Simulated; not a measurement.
# GeSi: single-point calculation

The run: single-point calculation of GeSi (slab, 4 atoms in the cell). Method and program: DFT PBE+D3(BJ), scalar-relativistic, plane waves, PAW, PAW set soft_1, no spin polarisation.

Figures and captions count atoms from 1; the log counts them from 0 in places.

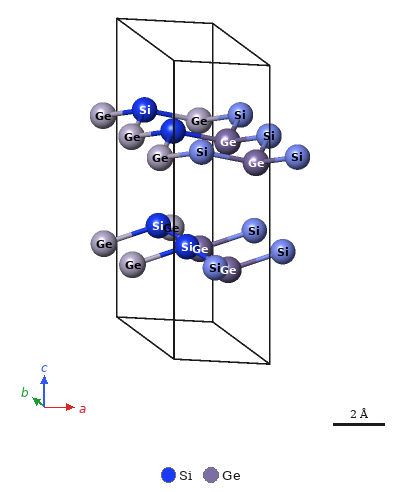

Figure 1. The input geometry (ball-and-stick view of the 1 × 2 repeat of the cell, with the vacuum cut short, seen slightly off an axis; neighbours outside the cell are drawn fainter). Near neighbours in the crystal (not all of them lie inside the picture): Si has 3 Ge at 2.34 Å; Ge has 3 Si at 2.34 Å.

Input:
```yaml
crystal:
  lattice:
    - [3.9206516688, 0.0, 0.0]
    - [-1.9603258344, 3.3953839446, 0.0]
    - [0.0, 0.0, 18.6760188852]
  atoms:
    - { symbol: Si, position: [0.3333333333, 0.6666666667, 0.2724354411] }
    - { symbol: Ge, position: [0.6666666667, 0.3333333333, 0.2409507094] }
    - { symbol: Si, position: [1.2222222222, -0.2222222222, 0.5191694732] }
    - { symbol: Ge, position: [0.8888888889, 0.1111111111, 0.4876847415] }
basis:
  ecutwfc: 420
kpoints:
  mp_grid: { grid: [9, 9, 1] }
hamiltonian:
  xc: pbe
  pseudopotentials: { kind: paw, paw: { folder: soft_1 } }
  dispersion: d3bj
scf:
  occupations: { method: gaussian, width: 0.1 }
output:
  forces: true
  eigenvalues: true
  write_density: true
  write_potential: true
  elf: true
  volumetric_format: npy
efield:
  axis: 3
  dipole_correction: true
  ramp_width: 0.04
```

Launched with:
```bash
dft run input.yaml --threads 1 --pin off --max-ram 3072MiB --backend cpu --events-out ev --progress --plain --runs-dir out
```

Output:
```
Engine: dft, aarch64-unknown-linux-gnu
Pseudopotentials: kind: paw
Pseudopotential: Si, paw, valence charge 4, recommended cutoff 420 eV (normal), [file]
Pseudopotential: Ge, paw, valence charge 14, recommended cutoff 420 eV (normal), [file]
Functional definition: PBE
  parameter kappa = 0.804
  parameter beta = 0.06672455060314922
  exchange = pbe_x(kappa = kappa, mu = beta*pi^2/3)
  correlation = pbe_c(beta = beta)
Crystal: 4 atoms, lattice volume = 248.617 Å³
Basis set: ecut = 420 eV, 4935 PW (Γ), exchange–correlation on 54×54×250 points (8 copies of the dense FFT grid, shifted against one another)
Bands: 22, of which v1, the nominal top of the filled ones, is band 18 counted from 1 (17 counted from 0)
Symmetry: 2 space group operations
Space group: Cm (ITA 8), of the structure as read, at distance tolerance 6.3e-5 Å
k-points: 25 of 81 (time reversal used)
Non-local potential: Si, projectors of the file, l = 0: 2, l = 1: 2, l = 2: 1
Non-local potential: Ge, projectors of the file, l = 0: 2, l = 1: 2, l = 2: 3, l = 3: 1
PAW form: soft (Blöchl's): semilocal exchange-correlation on the pseudo side does not see the compensation charge
PAW one-centre angular grid: Si, 110 points (default); XC on 64 Gauss nodes
PAW one-centre angular grid: Ge, 590 points (default); XC on 64 Gauss nodes
Initial density: superposition of atomic densities (neutral atoms: chi_scale 0, normalization atom)
Initial wavefunctions: pseudopotential atomic-orbital guess
Functional: x = pbe(κ = 0.804, μ = 0.2195149727645171), c = pbe(β = 0.06672455060314922)
SCF iter   1: F=—  HF=-9860.523873 eV  |F-HF|=—  |Δ(HF+E_count)|=         —  Δρ=2.26e-2  dr2=1.36e0  ethr=3.10e-3  p=0.000 e·Å  D=1.79e-8 V/Å  ΔV_dip=-0.00 eV  dr2_dipole=6.42e-4  V_vac-E_F(+/−)=5.72/5.72 eV  ⟨swp⟩=7.8  Hψ=3055  notcnv=0
efield: sawtooth ramp at fractional position 0.8601 (placed from the atoms, in the widest stretch of the axis that holds none; the zero of the levels goes with the place), width 0.0400; the density the first Hamiltonian is built on has a dipole p = 0.000 e·Å; the dipole correction subtracts the counter field D = 1.79e-8 V/Å, which shifts the + side's vacuum level by -0.00 eV against the − side's; the planar-averaged density in the ramp window peaks in size at 3.8e-7 e/Å³
preconditioner: auto → LDOS  [insulator: Δε(μ)=0.166 eV  Ē_g=7.307 eV  σ=0.100 eV  W_gap=0.76  n_scr=40 (ndim 8)  ℏωp=9.4 eV  f_vac=0.499  D(μ)=0.28/eV (n_scr^D=2)  ε∞_Penn≈2.7  β→1.0]
SCF iter   2: F=—  HF=-9860.235188 eV  |F-HF|=—  |Δ(HF+E_count)|=   2.89e-1  Δρ=6.21e-3  dr2=2.21e-1  ethr=3.10e-3  p=-0.009 e·Å  D=-6.85e-3 V/Å  ΔV_dip=0.13 eV  dr2_dipole=3.95e-3  V_vac-E_F(+/−)=4.22/4.10 eV  ⟨swp⟩=3.0  Hψ=1148  notcnv=0
SCF iter   3: F=—  HF=-9860.169555 eV  |F-HF|=—  |Δ(HF+E_count)|=   6.56e-2  Δρ=2.23e-3  dr2=6.19e-2  ethr=6.13e-4  p=0.002 e·Å  D=1.63e-3 V/Å  ΔV_dip=-0.03 eV  dr2_dipole=4.76e-3  V_vac-E_F(+/−)=4.69/4.72 eV  ⟨swp⟩=3.1  Hψ=1009  notcnv=0
SCF iter   4: F=—  HF=-9860.159818 eV  |F-HF|=—  |Δ(HF+E_count)|=   9.74e-3  Δρ=7.29e-4  dr2=5.88e-3  ethr=1.72e-4  p=-0.009 e·Å  D=-6.50e-3 V/Å  ΔV_dip=0.12 eV  dr2_dipole=2.63e-4  V_vac-E_F(+/−)=4.62/4.50 eV  ⟨swp⟩=1.9  Hψ=847  notcnv=0
SCF iter   5: F=—  HF=-9860.158768 eV  |F-HF|=—  |Δ(HF+E_count)|=   1.05e-3  Δρ=1.81e-4  dr2=2.44e-4  ethr=1.63e-5  p=-0.007 e·Å  D=-5.24e-3 V/Å  ΔV_dip=0.10 eV  dr2_dipole=5.21e-5  V_vac-E_F(+/−)=4.62/4.52 eV  ⟨swp⟩=2.0  Hψ=651  notcnv=0
SCF iter   6: F=—  HF=-9860.158731 eV  |F-HF|=—  |Δ(HF+E_count)|=   3.71e-5  Δρ=5.99e-5  dr2=3.75e-5  ethr=6.79e-7  p=-0.006 e·Å  D=-4.23e-3 V/Å  ΔV_dip=0.08 eV  dr2_dipole=7.16e-6  V_vac-E_F(+/−)=4.60/4.52 eV  ⟨swp⟩=2.0  Hψ=746  notcnv=0
SCF iter   7: F=—  HF=-9860.158719 eV  |F-HF|=—  |Δ(HF+E_count)|=   1.18e-5  Δρ=1.67e-5  dr2=5.86e-7  ethr=1.04e-7  p=-0.006 e·Å  D=-4.53e-3 V/Å  ΔV_dip=0.08 eV  dr2_dipole=1.52e-9  V_vac-E_F(+/−)=4.60/4.52 eV  ⟨swp⟩=2.0  Hψ=655  notcnv=0
SCF iter   8: F=-9860.158719 eV  HF=-9860.158719 eV  |F-HF|=3.98e-8  |Δ(HF+E_count)|=   6.52e-7  Δρ=4.52e-6  dr2=7.88e-8  ethr=2.78e-10  p=-0.006 e·Å  D=-4.52e-3 V/Å  ΔV_dip=0.08 eV  dr2_dipole=1.32e-8  V_vac-E_F(+/−)=4.60/4.52 eV  ⟨swp⟩=13.1  Hψ=4838  notcnv=0
SCF 1 converged in 8 iterations: F = -9860.158719 eV  dr2 = 7.88e-8
  greatest PAW one-centre occupation: 0.998 electrons in one spin orbital (limit 2), on the Ge atom at site 3 (counted from 0), in its partial waves of l = 2
```

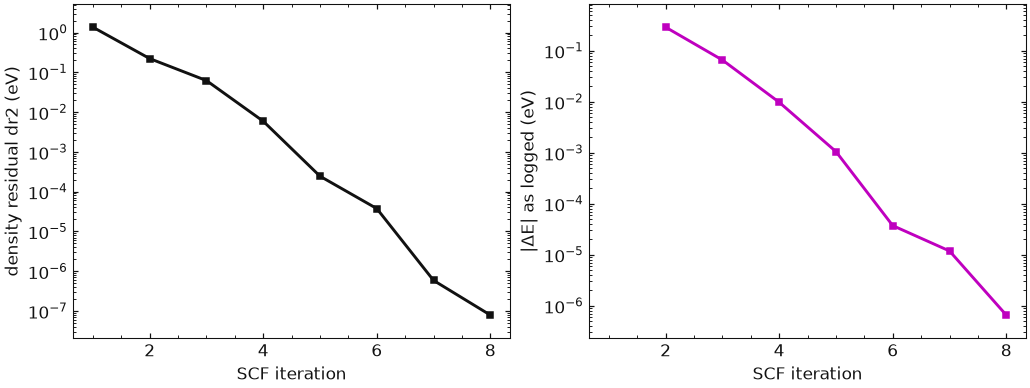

Figure 2. Convergence of the self-consistent field: density residual dr2 and size of the energy change against the SCF iteration. The residual falls at every step.

```
WARN: The output density's exchange-correlation potential varies sharply where the density is thin. Do not read a vacuum level from v_tot or v_xc, or from such a field of the output density. On a cell that repeats whose density bears no net charge and no dipole along the vacuum's axis use v_es (v_loc + v_h of the components); under efield.dipole_correction with no amplitude use v_es + v_field, which holds any external_charges[].barrier, or the levels of the report's work_function block, which leave it out; under a non-zero efield.amplitude the vacuum is tilted and has no level; on a cell that repeats and bears such a dipole with no correction it is tilted too, and efield.dipole_correction with no amplitude gives each side of its ramp a level where efield: is served; in a cell that repeats whose density bears a net charge (total_charge, or a fill off its count) it is curved and has none; of a slab under crystal.periodic whose density bears no net charge use v_es, which has a level on each side, short of where the two are joined; of another it falls or rises all the way out and has none; of a slab beside external_charges read slab_vacuum_level instead, which it has where they leave it neutral. The grid or the basis barely resolves most such structure, and the values can differ between equally converged runs; as a rule a tighter scf.convergence.dr2_threshold does not remove it. Where the density itself ripples (under the LDA too) a higher basis.ecutwfc lessens it. The files hold the spikes' plane waves up to the density's cutoff. Files: v_tot_of_output_density and the like, and their columns of v_z.tsv (output.write_potential); v_xc_of_output_density and the like, and their columns of v_comp_z.tsv (output.write_potential_components). Measured: with its Gaussian average of σ = 0.25 Å subtracted twice, the exchange-correlation potential is over 0.1 eV at 2 of the grid points where the equally averaged density (valence and model cores) is under 1e-3 e/Å³, and 0.106 eV at the most among them, at an averaged density of 2.7e-8 e/Å³. See output.write_potential in the manual, Limitations
SCF converged after 8 iterations
Free energy (F): -9860.158719 eV
Harris-Foulkes:  -9860.158719 eV  (|F-HF|=3.98e-8)
Internal energy: -9860.157433 eV  (E = F + TS)
E sigma→0 (E₀):  -9860.158076 eV
Entropy (-TS):   -0.001286 eV (-0.322 meV/atom)
Fermi energy:    -0.465861 eV
Dipole field:    D = -0.004656 V/Å  (p = -0.006397 e·Å, saw-weighted, corrected)
Work function:   Φ+ = 4.6036 eV   Φ− = 4.5167 eV
Levels:          The Fermi level and band energies are counted from a zero that moves with the ramp; work functions are not
--- Per-component energies (eV) ---
  E_band       = -582.157729
  E_kinetic    = 261.415567
  E_local      = -14228.621155  (includes V_loc(G=0)·N_el)
  E_nonlocal   = 479.364678
  E_hartree    = 6854.284144
  E_xc         = -253.053928
  E_vxc        = -221.105892  (∫ρ·V_xc dr)
  E_paw        = -5047.008828  (= ΣΔE_a)
  E_vpaw       = -581.743597  (= ΣTr[D̂ρ^β])
  E_aug_tail   = 0.000115  (compensation charges beyond the density's cutoff)
  E_efield     = 0.000015  (sawtooth field / dipole correction)
  E_vefield    = -0.027349  (∫n·V_field dr)
  E_ewald      = 2074.333453
  E_disp       = -0.871495  (pairwise vdW)
  E_smearing   = -0.001286  (= −TS)
  E_closure    = 0.000000  (closes the sum)
  Σ components = -9860.158719   (vs F -9860.158719, Δ=0.00e0)
--- Forces (eV/Å), atoms counted from 1 ---
  atom   1  Si     0.00084754    -0.00048933     0.15542372
  atom   2  Ge    -0.00131918     0.00076163     0.02906918
  atom   3  Si     0.00081964    -0.00047322    -0.04794148
  atom   4  Ge    -0.00034883     0.00020140    -0.13638927
  max |Σ_I F_I| component: 1.62e-4 eV/Å
--- Band table (eV; the first three rows and the last of 25) ---
  k-point 0: bands = ["-24.8519", "-24.8310", "-24.8217", "-24.8214", "-24.8018", "-24.8015", "-24.7803", "-24.7799", "-24.7623", "-24.7621", "-11.7833", "-11.7097", "-4.0882", "-3.3808", "-1.2639", "-1.2496", "-1.2374", "-1.2233", "0.8009", "0.8325", "1.6686", "2.8891"]
  k-point 1: bands = ["-24.8511", "-24.8303", "-24.8220", "-24.8216", "-24.8022", "-24.8016", "-24.7803", "-24.7789", "-24.7623", "-24.7612", "-11.6424", "-11.5694", "-4.0340", "-3.4487", "-2.3857", "-2.2884", "-1.5174", "-1.5014", "1.5701", "1.6954", "1.8415", "2.8322"]
  k-point 2: bands = ["-24.8493", "-24.8284", "-24.8231", "-24.8216", "-24.8034", "-24.8016", "-24.7806", "-24.7762", "-24.7626", "-24.7585", "-11.2259", "-11.1551", "-4.6570", "-4.6280", "-3.1673", "-2.5368", "-2.0417", "-2.0193", "1.4845", "1.5408", "1.8745", "2.5485"]
  k-point 24: bands = ["-24.8459", "-24.8255", "-24.8250", "-24.8215", "-24.8054", "-24.8018", "-24.7809", "-24.7712", "-24.7633", "-24.7532", "-9.8279", "-9.7675", "-7.4700", "-7.4213", "-2.7539", "-2.7012", "-1.9820", "-1.3977", "0.1010", "0.5585", "1.0623", "1.1867"]
```

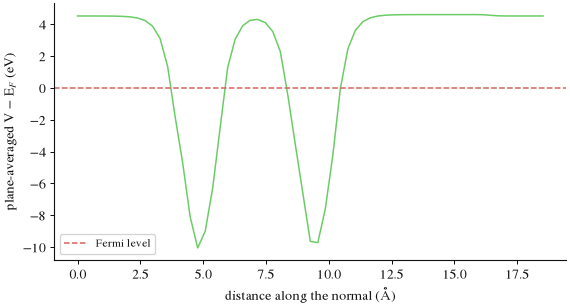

Figure 3. Plane average of the electrostatic potential energy of an electron across the cell, from the Fermi level. The vacuum level lies 4.60 eV above the Fermi level on the upper side and 4.52 eV on the lower.

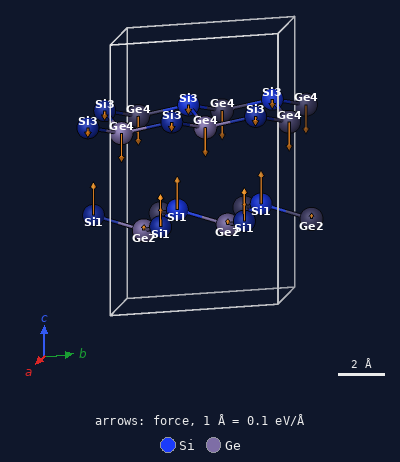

Figure 4. Forces on the atoms as orange arrows (ball-and-stick view of the 1 × 2 repeat of the cell, with the vacuum cut short, seen slightly off an axis; neighbours outside the cell are drawn fainter; atoms are numbered from 1 in the order of the input). The largest act on Si1 (0.16 eV/Å); Ge4 (0.14 eV/Å); Si3 (0.05 eV/Å). The geometry is not a stationary point of this energy.

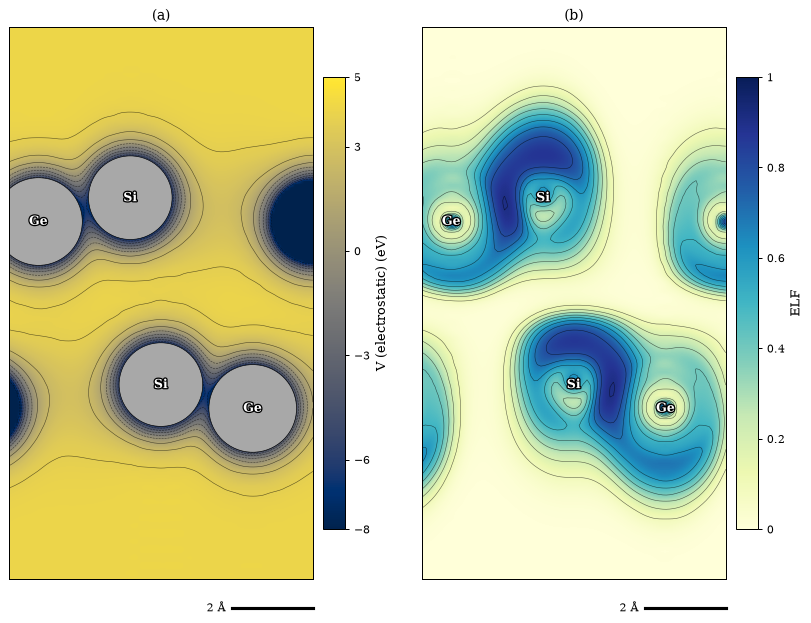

Figure 5. (a) electrostatic potential (local pseudopotential plus Hartree) felt by an electron; (b) electron localisation function on the (110) plane of the calculation cell, a cut from vacuum to vacuum. Grey discs, where drawn, cover atomic cores. Si–Ge (2.34 Å): the ELF peaks at about 0.90 between the atoms (localised, shared-pair bonding). The strong features right at Ge lie inside the PAW spheres (semicore, d or f shells) and say nothing about bonding. The fields are those of the smooth PAW valence density.

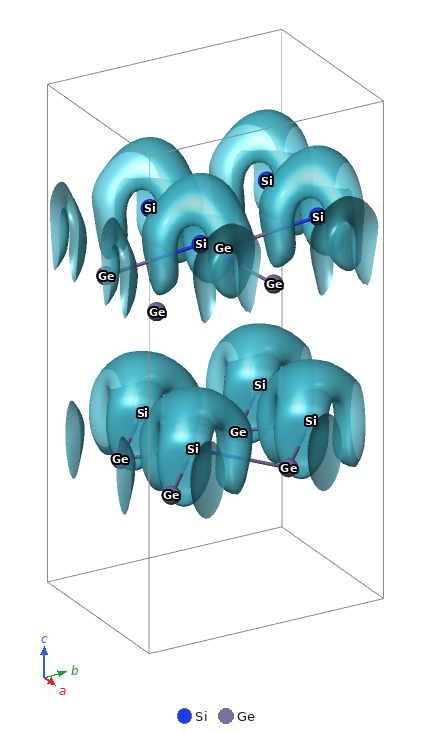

Figure 6. Isosurface of the electron localisation function at 0.75 (cyan), seen slightly off an axis. Only the valence region is drawn (cores and ρ < 0.01 e/Å³ removed). Sticks mark near contacts. Counts are for one cell; the picture repeats the cell along the surface. Along the contacts the grid gives the following.

Key numbers:

```tsv
quantity	value
outcome	converged
electrons treated	36
free energy	−9860.1587 eV
work function, top face	4.60 eV
work function, bottom face	4.52 eV
Fermi energy	−0.466 eV
gap on the k-point mesh	0.18 eV
work function (upper face)	4.60 eV
largest force (length of the vector)	0.155 eV/Å
hardware	1 thread of Arm Neoverse V1, 24 GiB of memory available, shared host
wall time	16 s
peak memory	0.44 GiB
```

Notes:

The program warns: the exchange-correlation potential is rough where the density is thin.
